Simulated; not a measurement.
Input file:

```
crystal:
  periodic: [false, false, false]
  atoms:
    - {symbol: C, position_ang: [1.447507, 2.399539, -1.326171]}
    - {symbol: C, position_ang: [1.642277, 1.201714, -0.406508]}
    - {symbol: C, position_ang: [2.746474, 0.284033, -0.913911]}
    - {symbol: In, position_ang: [-0.209435, 0.084449, -0.301231]}
    - {symbol: F, position_ang: [-0.525653, -0.453354, -2.196016]}
    - {symbol: C, position_ang: [-1.880767, -0.738454, 0.801798]}
    - {symbol: C, position_ang: [-1.687631, -0.744373, 2.310098]}
    - {symbol: C, position_ang: [-2.217682, -2.117745, 0.252745]}
    - {symbol: H, position_ang: [2.391383, 2.947310, -1.443931]}
    - {symbol: H, position_ang: [1.126210, 2.088342, -2.323804]}
    - {symbol: H, position_ang: [0.708392, 3.108816, -0.943038]}
    - {symbol: H, position_ang: [1.887174, 1.548074, 0.601432]}
    - {symbol: H, position_ang: [2.952001, -0.545115, -0.230939]}
    - {symbol: H, position_ang: [2.495451, -0.140681, -1.889641]}
    - {symbol: H, position_ang: [3.682692, 0.844257, -1.034143]}
    - {symbol: H, position_ang: [-2.699686, -0.053813, 0.550588]}
    - {symbol: H, position_ang: [-0.854729, -1.387197, 2.610711]}
    - {symbol: H, position_ang: [-2.583137, -1.131879, 2.812116]}
    - {symbol: H, position_ang: [-1.494569, 0.253294, 2.712802]}
    - {symbol: H, position_ang: [-1.435931, -2.846969, 0.487475]}
    - {symbol: H, position_ang: [-2.343924, -2.107681, -0.831479]}
    - {symbol: H, position_ang: [-3.146395, -2.492557, 0.701055]}
basis:
  gaussian: {orbitals: def2-TZVPP}
hamiltonian: {xc: pbe0, dispersion: d4}
output: {orbitals: {seedname: orbitals}}
```

Launched as:

```sh
dft run in.yaml --threads 4 --pin off --events-out ev --progress --plain --max-ram 46080MiB --backend cuda --devices 0, --max-vram 37GiB
```

Geometry: PBE0-D4/def2-TZVP; core potentials replace the inner electrons of In.

These are results of RKS PBE0-D4/def2-TZVPP, not measurements.

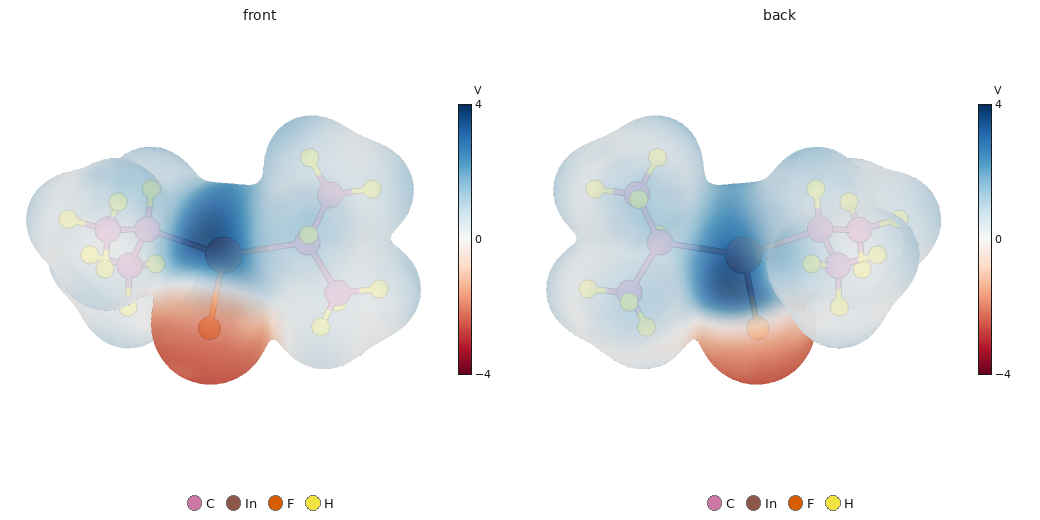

C6H14FIn (SMILES C[CH](C)[In]([F])[CH](C)C). The molecular electrostatic potential painted on the density surface at 0.004 e/bohr³, seen from the front and from behind; the colour scale runs from red (negative) to blue (positive).

Q: Where is the surface potential most negative and most positive?

A: The most negative region (about −2.5 V, or −58 kcal/mol for a unit charge) lies over F5, the most positive (about +3.6 V, or +83 kcal/mol for a unit charge) over In4.

The PBE0-D4/def2-TZVPP single point behind this (22 atoms in its input) took 2.9 s of wall time on one NVIDIA H100 GPU, with 4 threads of AMD EPYC 7R13. The host and GPU were shared, and the program was a development build.
